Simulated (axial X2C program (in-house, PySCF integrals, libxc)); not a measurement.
## Run report: TeSr, relativistic diatomic calculation

System: TeSr, single determinant with Ω = 2 (not the lowest found).
Method: PBE0, two-component X2C with atomic mean-field Coulomb and Gaunt terms, Te dyall-cv3z, Sr dyall-cv3z (cores contracted) (axial X2C program (in-house, PySCF integrals, libxc)).

### Input
```
{"zs": [52, 38], "q": 0, "bas": ["dyall-cv3z", "dyall-cv3z"], "levels": ["PBE0", "HF", "r2SCAN0"], "cc": true, "r0": 2.85, "thr": -1.0, "nmax": 90, "npts": 10, "nst": 2, "ntry": 6}
```

The line is the task of a batch: nuclear charges, charge, bases, the levels to run, a first guess of the distance and further settings. This report covers PBE0 with spin-orbit coupling. The log is that of the reference distance 2.794 Å.

Hardware: 1 thread of Intel Xeon @ 2.60GHz (Ice Lake), 24 GiB of memory available, shared host.

Launched within a batch (the task file carries these settings):
```bash
python <driver script> task.json out
```

### Log
```
two-component X2C + atomic mean field  PBE0
basis functions 257  fitting functions 1313  grid points 5804
iter        total energy     max residual
   1      -9967.180414553     9.86e+00
   2      -9968.313334636     1.02e+00
   3      -9968.451280270     5.63e-01
   4      -9968.460153548     1.13e-01
   5      -9968.461143566     7.09e-02
   6      -9968.461620447     3.16e-02
   7      -9968.461647578     8.06e-03
   8      -9968.461652601     2.28e-03
   9      -9968.461653032     1.26e-03
  10      -9968.461653218     4.25e-04
  11      -9968.461653251     1.56e-04
  12      -9968.461653261     9.79e-05
  13      -9968.461653264     2.59e-05
  14      -9968.461653265     1.87e-05
converged
one-electron -14458.85932606  Coulomb 4404.42320050  exact exchange -69.67971903  xc functional -213.21955811  nuclear repulsion 374.24988145  atomic mean-field constant -5.37613201
```

### The points of the curve

| R (Å) | E (hartree) | dipole (D; origin at the first atom, positive when the second is positive) | highest filled (eV) | lowest empty (eV) |
| --- | --- | --- | --- | --- |
| 2.626 | −9968.441964 | 3.47 | −3.81 | −3.93 |
| 2.710 | −9968.453598 | 3.64 | −3.87 | −3.82 |
| 2.794 | −9968.461653 | 3.86 | −3.93 | −3.70 |
| 2.892 | −9968.467519 | 4.15 | −4.01 | −3.58 |
| 2.990 | −9968.470480 | 4.48 | −4.08 | −3.45 |

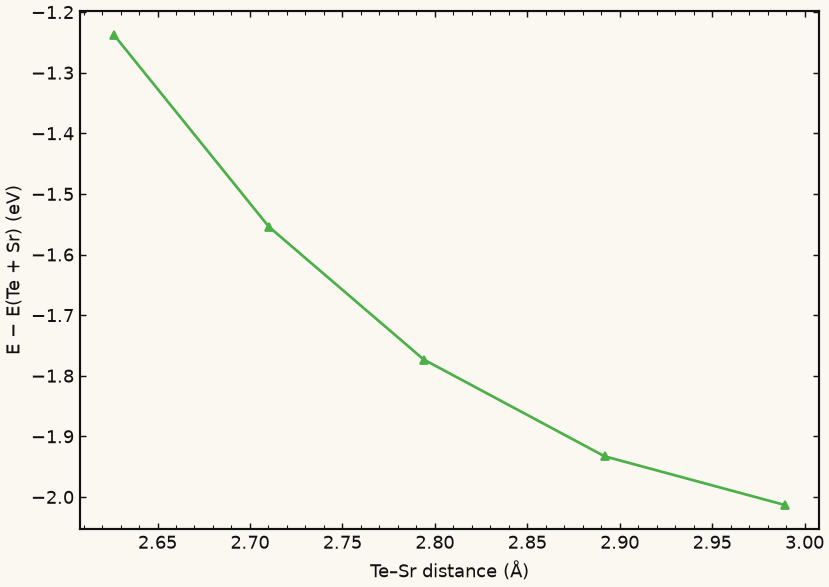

*Energy at 5 bond lengths, for one set of occupations held fixed; the line joins the points.*

The lowest point is at 2.99 Å, the end of the range, so no minimum is bracketed. The lowest point lies 2.01 eV below Te + Sr.

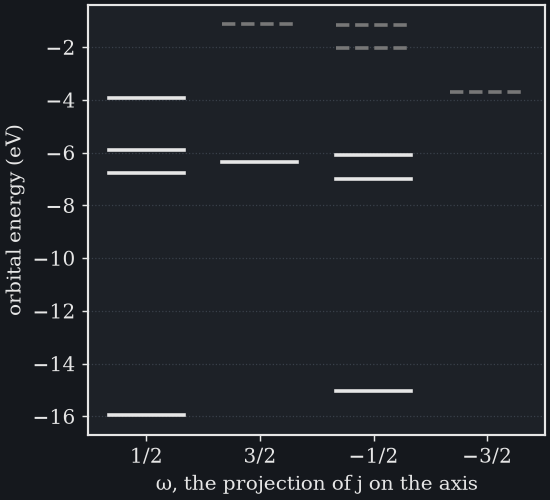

*Orbital energies near the frontier at 2.79 Å, filled (solid) and empty (dashed).*

The highest filled spinor (1/2; 70 % Sr s, 16 % Sr p) lies at −3.93 eV, the lowest empty one (−3/2; 80 % Te p, 12 % Sr d) at −3.70 eV.

### Results in brief

| quantity | value |
| --- | --- |
| outcome | converged |
| wall time | 20 s |
| peak memory | 0.66 GiB |

### Notes

To bear in mind: 5 of the 10 points asked for were kept; at some distances an empty level lies below a filled one, since the occupations are held fixed.
